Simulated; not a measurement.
CH5GaInN

```yaml
atoms:
  - { symbol: C, position_ang: [-0.4373, 0.4343, 0.0262] }
  - { symbol: Ga, position_ang: [-2.8747, 1.2409, 1.3954] }
  - { symbol: In, position_ang: [-3.0051, 0.7504, -1.9631] }
  - { symbol: N, position_ang: [-1.8659, 0.7652, -0.0828] }
  - { symbol: H, position_ang: [-0.0554, 0.5041, 1.0701] }
  - { symbol: H, position_ang: [0.1999, 1.1125, -0.5886] }
  - { symbol: H, position_ang: [-2.2185, 1.3044, 2.8306] }
  - { symbol: H, position_ang: [-4.3914, 1.5560, 1.0459] }
  - { symbol: H, position_ang: [-0.2177, -0.6025, -0.3211] }
```

Geometry: BLYP-D3(BJ)/def2-SVP; core potentials replace the inner electrons of In.

These are results of isolated molecule in a Gaussian basis; Kohn-Sham density functional theory, functional PBE0, not measurements.

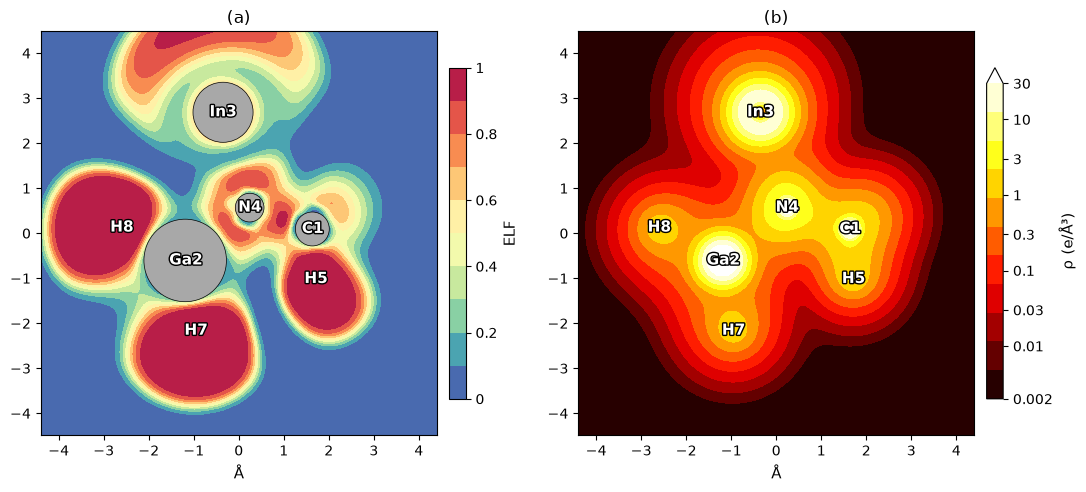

Figure 1. (a) ELF; (b) electron density on the plane of atoms C1, N4 and In3. Grey discs cover the atomic cores in the ELF map.

**What do the fields say about this system?**

The plane passes through C, Ga, In, N and H nuclei. C–N (1.47 Å): ρ at the midpoint is about 1.8 e/Å³; the ELF peaks at about 0.90 between the atoms, as expected for localised, covalent bonding. Ga–N (1.85 Å): ρ at the midpoint is about 0.87 e/Å³; the ELF peaks at about 0.85 in the valence shell of N, 0.6 Å from its nucleus, and is about 0.30 at the midpoint. In–N (2.20 Å): the density is about 0.55 e/Å³ at the midpoint; the ELF peaks at about 0.90 in the valence shell of N, 0.6 Å from its nucleus, and drops to about 0.15 between the two atoms. C–H (1.11 Å): the density is about 1.9 e/Å³ at the midpoint; the ELF climbs to about 1 towards the hydrogen, as it does in any bond to H: an ordinary covalent bond to hydrogen. Ga–H (1.58 Å): ρ is about 0.96 e/Å³ halfway; the ELF climbs to about 1 towards the hydrogen.

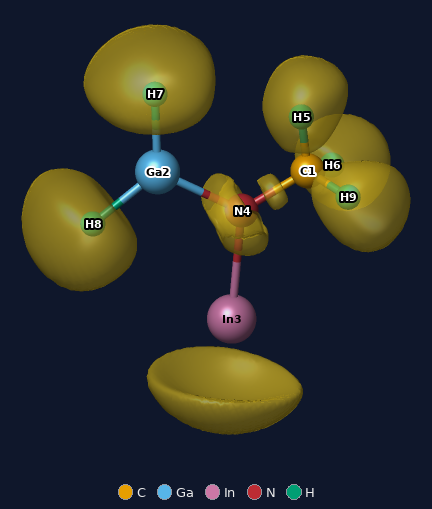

Figure 2. Isosurface of the electron localisation function at 0.8 (yellow), seen at a tilt. Core shells and regions of very low density are left out.

**What do the ELF domains correspond to?**

At this value the surface marks out one region between bonded C–N atoms (shared pairs), five regions around hydrogen nuclei, one lobe on In, pointing away from the bonds (lone pairs) and one region wrapped around N (its valence shell).

The run behind this (9 atoms in its input) took 7.5 s of wall time on 2 threads of Intel Xeon 6975P-C (Granite Rapids). The command was `dft run input.yaml --threads 2 --pin off --max-ram 4350MiB --events-out events.jsonl --progress --plain --runs-dir runs`. The host was shared with other jobs. The program was a development build.
